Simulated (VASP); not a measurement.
## How biaxial strain in the (001) plane changes Si2Ni (Fm-3m)

How do stress and energy of Si2Ni follow biaxial strain in the (001) plane?

Program: VASP 6.6.1. Level of theory: PBEsol, no spin polarisation; plane waves and PAW (Ni, Si), in the first sound run; inputs show where later runs differ. Results are calculated unless marked as measured.

## (1) Starting point

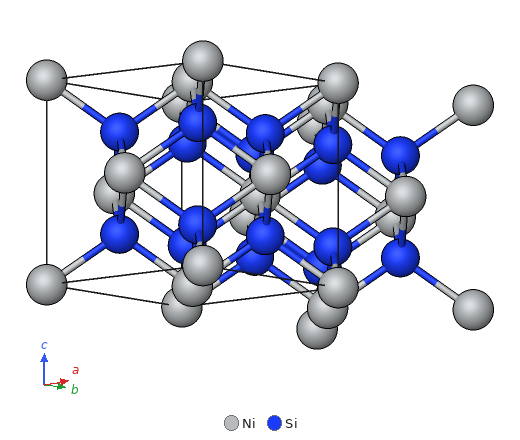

The starting structure, seen from a free direction (nickel light grey, silicon blue). 1×2×1 cells are drawn. This picture shows the conventional cell, with its axes. Some periodic images of atoms are drawn too.

As a file:

```xyz
3
Lattice="0.0000 2.7030 2.7030 2.7030 0.0000 2.7030 2.7030 2.7030 0.0000" Properties=species:S:1:pos:R:3 pbc="T T T"
Ni    0.0000    0.0000    0.0000
Si    1.3515    1.3515    1.3515
Si    4.0545    4.0545    4.0545
```

## (2) Relax the crystal, PBEsol

The series starts from the cell that this level prefers, so that zero strain is near zero stress.

Level: PBEsol, no spin polarisation; plane waves and PAW (Ni, Si).

INCAR

```
SYSTEM = Si2Ni
PREC = Accurate
ENCUT = 450
EDIFF = 1E-07
NELM = 120
ISMEAR = 1
SIGMA = 0.15
LREAL = .FALSE.
ALGO = Normal
GGA = PS
NBANDS = 15
LASPH = .TRUE.
LORBIT = 11
LWAVE = .FALSE.
LCHARG = .FALSE.
KPAR = 8
IBRION = 2
NSW = 40
ISIF = 3
EDIFFG = -0.005
POTIM = 0.4
```

POSCAR

```
Si2Ni
1.0
    0.0000000000      2.7030000000      2.7030000000
    2.7030000000      0.0000000000      2.7030000000
    2.7030000000      2.7030000000      0.0000000000
Ni Si
1 2
Direct
    0.0000000000      0.0000000000      0.0000000000
    0.2500000000      0.2500000000      0.2500000000
    0.7500000000      0.7500000000      0.7500000000
```

KPOINTS

```
Automatic mesh
0
Gamma
16 16 16
0 0 0
```

The projector-augmented-wave data sets are Ni and Si (PBE family, release 64).

Run with:

```sh
mpirun -np 8 vasp_std
```

What it wrote:

```text
[banner, memory and clock lines left out]
running    8 mpi-ranks, on    1 nodes
[...]
|                                                                             |
|           W    W    AA    RRRRR   N    N  II  N    N   GGGG   !!!           |
|           W    W   A  A   R    R  NN   N  II  NN   N  G    G  !!!           |
|           W    W  A    A  R    R  N N  N  II  N N  N  G       !!!           |
|           W WW W  AAAAAA  RRRRR   N  N N  II  N  N N  G  GGG   !            |
|           WW  WW  A    A  R   R   N   NN  II  N   NN  G    G                |
|           W    W  A    A  R    R  N    N  II  N    N   GGGG   !!!           |
|                                                                             |
|     For optimal performance we recommend to set                             |
|       NCORE = 2 up to number-of-cores-per-socket                            |
|     NCORE specifies how many cores store one orbital (NPAR=cpu/NCORE).      |
|     This setting can greatly improve the performance of VASP for DFT.       |
[...]
DAV:  10    -0.189811640547E+02   -0.59715E-08   -0.30253E-08  2308   0.131E-03
   2 F= -.18981164E+02 E0= -.18981031E+02  d E =-.105453E-02
 trial-energy change:   -0.001055  1 .order   -0.001022   -0.004054    0.002010
 step:   0.6756(harm=  0.6685)  dis= 0.00000  next Energy=   -18.981489 (dE=-0.138E-02)
[...]
N       E                     dE             d eps       ncg     rms          rms(c)
DAV:   1    -0.189864508501E+02   -0.52868E-02   -0.37715E-02  4777   0.400E+00    0.681E-01
DAV:   2    -0.189977299715E+02   -0.11279E-01   -0.88466E-02  5270   0.772E+00    0.112E+00
DAV:   3    -0.189816333715E+02    0.16097E-01   -0.42283E-02  5137   0.531E+00    0.114E-01
DAV:   4    -0.189814929211E+02    0.14045E-03   -0.74816E-04  4560   0.280E-01    0.249E-02
DAV:   5    -0.189814890606E+02    0.38605E-05   -0.30760E-05  6723   0.883E-02    0.100E-02
DAV:   6    -0.189814889793E+02    0.81271E-07   -0.22596E-06  5967   0.156E-02    0.241E-03
DAV:   7    -0.189814890956E+02   -0.11634E-06   -0.12562E-07  3398   0.301E-03    0.129E-03
DAV:   8    -0.189814891823E+02   -0.86618E-07   -0.13800E-08  2399   0.170E-03
   3 F= -.18981489E+02 E0= -.18981338E+02  d E =-.137966E-02
[...]
reached required accuracy - stopping structural energy minimisation
```

Run time: 18 s. Hardware: 8 MPI ranks of AMD EPYC 9R45, shared host; peak memory 1.6 GiB.

The logs omit lines about the potential files and the build; timing stands in the text.

From OUTCAR (step 2):

```text
  Total        0.0013615      0.0013615      0.0013615      0.0000000     -0.0000000      0.0000000
  in kB        0.0556974      0.0556974      0.0556974      0.0000000     -0.0000000      0.0000000
  external PRESSURE =       0.0556974 kB  Pullay stress =       0.0000000 kB

 POSITION                                       TOTAL-FORCE (eV/Angst)
 -----------------------------------------------------------------------------------
      0.00000      0.00000      0.00000        -0.000000     -0.000000      0.000000
      1.34769      1.34769      1.34769         0.000000      0.000000      0.000000
      4.04308      4.04308      4.04308        -0.000000     -0.000000     -0.000000
 -----------------------------------------------------------------------------------
    total drift:                               -0.000000     -0.000000      0.000000

  FREE ENERGIE OF THE ION-ELECTRON SYSTEM (eV)
  ---------------------------------------------------
  free  energy   TOTEN  =       -18.9814891823 eV

  energy  without entropy=      -18.9810352337  energy(sigma->0) =      -18.98133787

 reached required accuracy - stopping structural energy minimisation

[... 3 further parts left out ...]
[key lines of the parts left out:]
E-fermi :  10.4797
```

This run gave:

```
energy(sigma→0) of the program : -18.9813 eV
stress, compression positive   : xx, yy, zz 0.01, 0.01, 0.01 GPa
volume                         : 39.165 Å³
ionic steps                    : 3
```

## (3) Strain along the normal, PBEsol

One member in full: the plane is strained by 0.5 %, and the strain along the normal is moved by secant steps until the normal stress is under 0.012 GPa or five steps are spent; the atoms relax at each step.

This step took 3 runs, each at a new trial strain with the atoms of the one before; the last is shown.

Level: PBEsol, no spin polarisation; plane waves and PAW (Ni, Si); cell typed or built by script.

Edit INCAR of step 2 so:

```diff
@@ -15,7 +15,7 @@
 LCHARG = .FALSE.
-KPAR = 8
-IBRION = 2
-NSW = 40
-ISIF = 3
-EDIFFG = -0.005
-POTIM = 0.4
+KPAR = 2
+IBRION = 1
+NSW = 25
+ISIF = 2
+EDIFFG = -0.004
+POTIM = 0.3
```

POSCAR

```
Si2Ni
1.0
    0.0000000000      2.7088631230      2.6753861720
    2.7088631230      0.0000000000      2.6753861720
    2.7088631230      2.7088631230      0.0000000000
Ni Si
1 2
Direct
    0.0000000000      0.0000000000      0.0000000000
    0.2500000000      0.2500000000      0.2500000000
    0.7500000000      0.7500000000      0.7500000000
```

KPOINTS is that of step 2.

Run with:

```sh
mpirun -np 2 vasp_std
```

What it wrote:

```text
[banner, memory and clock lines left out]
running    2 mpi-ranks, on    1 nodes
[...]
[... a notice as in an earlier step ...]

 LDA part: xc-table for (Slater+PW92), standard interpolation
 POSCAR, INCAR and KPOINTS ok, starting setup
[...]
entering main loop
       N       E                     dE             d eps       ncg     rms          rms(c)
DAV:   1     0.602651375453E+02    0.60265E+02   -0.71975E+03 10541   0.110E+03
DAV:   2    -0.179420304805E+02   -0.78207E+02   -0.71918E+02 11359   0.211E+02
DAV:   3    -0.212067426389E+02   -0.32647E+01   -0.31899E+01 13631   0.477E+01
DAV:   4    -0.212609044340E+02   -0.54162E-01   -0.54120E-01 12448   0.598E+00
[...]
DAV:  13    -0.189806838750E+02    0.57116E-05   -0.18036E-05 13807   0.107E-01    0.552E-03
DAV:  14    -0.189806837885E+02    0.86457E-07   -0.16414E-06 12283   0.125E-02    0.297E-03
DAV:  15    -0.189806838027E+02   -0.14168E-07   -0.19093E-07  8657   0.105E-02
   1 F= -.18980684E+02 E0= -.18980591E+02  d E =-.189807E+02
 BRION: g(F)=  0.891E-49 g(S)=  0.000E+00
 reached required accuracy - stopping structural energy minimisation
```

The job ended after 64 s (2 MPI ranks; peak memory 0.51 GiB).

OUTCAR, selected parts (step 3):

```text
  Total       -0.1447065     -0.1447065      0.0007031      0.0000000      0.0000000      0.0000000
  in kB       -5.9048365     -5.9048365      0.0286896      0.0000000      0.0000000      0.0000000
  external PRESSURE =      -3.9269945 kB  Pullay stress =       0.0000000 kB

 POSITION                                       TOTAL-FORCE (eV/Angst)
 -----------------------------------------------------------------------------------
      0.00000      0.00000      0.00000        -0.000000      0.000000      0.000000
      1.35443      1.35443      1.33769         0.000000      0.000000     -0.000000
      4.06329      4.06329      4.01308        -0.000000     -0.000000      0.000000
 -----------------------------------------------------------------------------------
    total drift:                               -0.000000     -0.000000      0.000000

  FREE ENERGIE OF THE ION-ELECTRON SYSTEM (eV)
  ---------------------------------------------------
  free  energy   TOTEN  =       -18.9806838027 eV

  energy  without entropy=      -18.9804040802  energy(sigma->0) =      -18.98059056

[... 1 part as in an earlier step ...]

[... 3 further parts left out ...]
[key lines of the parts left out:]
E-fermi :  10.4417
```

Read from the output:

- energy(sigma→0) of the program: -18.9806 eV
- stress, compression positive: xx, yy, zz -0.59, -0.59, 0.00 GPa
- ionic steps: 1

## (4) The table

The other members went through these steps as far as the tables show, with the same cutoff and, step by step, the same mesh; 26 runs are not shown. The session took 0.92 core hours (wall time by ranks) on a shared machine.

```tsv
in-plane strain (%)	strain along the normal (%)	in-plane stress, tension positive (GPa)	energy above the unstrained row (meV/atom)
-2.000	2.899	-2.968	4.421
-1.500	2.215	-2.071	2.366
-1.000	1.493	?	?
-0.500	0.745	-0.635	0.254
0	0.000	0.000	0.000
0.500	-0.742	0.590	0.210
1.000	-1.443	1.259	0.911
1.500	-2.108	1.987	2.222
2.000	-2.764	2.700	4.115
```

## (5) A fit to the known rows

Fitting a parabola to the 8 known rows (e: strain in %) gives stress = − 0.02590 e² + 1.381 e − 0.01952 in GPa; the residuals are 0.066 GPa r.m.s.

For the withheld row, e = -1, the fit gives -1.427 GPa.

## (6) The withheld row

The calculation gives -1.305 GPa, so the prediction is 0.122 GPa too low, within twice the residual of the fit.

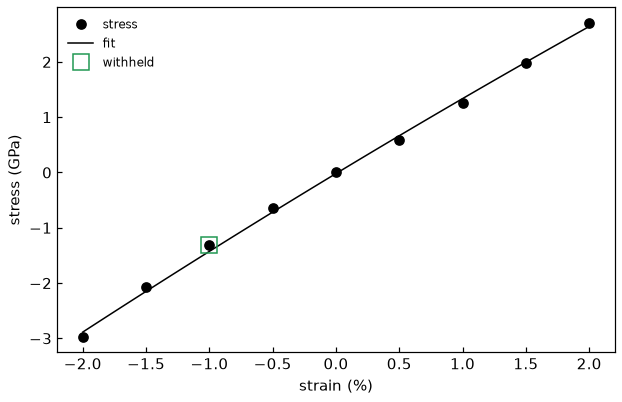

The rows, the fit and the withheld row.

Slopes at zero strain, from cubics through all rows: strain ratio -1.483, stress over strain 124 GPa.

## (7) Results

| Property | Result |
| --- | --- |
| error of the predicted stress | -0.122 GPa |
| ratio of normal to in-plane strain | -1.483 |
| biaxial modulus | 124 GPa |

As a check, the curvature of the energy gives 117 GPa for the same modulus (energy per volume = M × strain²), 5 % from the slope of the stress. These are static values: temperature and zero-point motion are left out. In a metal the slopes also depend on mesh and smearing, which were held through the series.

[Lines on the potential files, build, host, timing and source positions are cut from VASP's logs without a mark.]

[Logs are printed without paths, hosts, clocks, repeated set-up lines and the standing remarks that a program may print on its own settings, such as how far it seeks lower states.]

[Hosts, paths, dates, database ids (printed as entryN), source tags and the programs' standing remarks are cut or masked in the printed files.]

[In band tables of VASP the shares of atoms and orbitals are scaled to a sum of 1 inside the atoms' spheres.]
